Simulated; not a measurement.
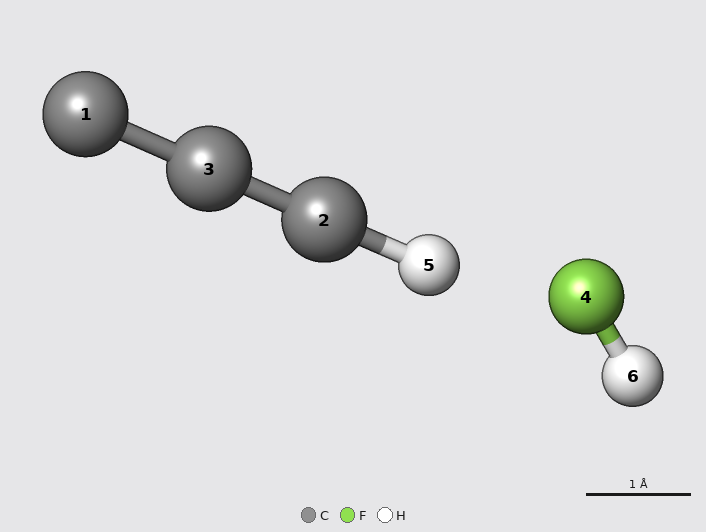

Atoms carry their numbers in the input. State: charge +1, singlet. The computed structure is the end point of a PBE-D4/def2-SVP optimisation. No frequency run is at hand to confirm it as a minimum.

Estimate the angles C3–C2–H5, C1–C3–C2.

| angle | degrees |
| --- | --- |
| C3–C2–H5 | 179.7 |
| C1–C3–C2 | 180.0 |

Timing: the run behind this (6 atoms in its input) took 18 s (wall time) on 2 threads of Arm Neoverse V1. The host was shared, and the program was a development build.
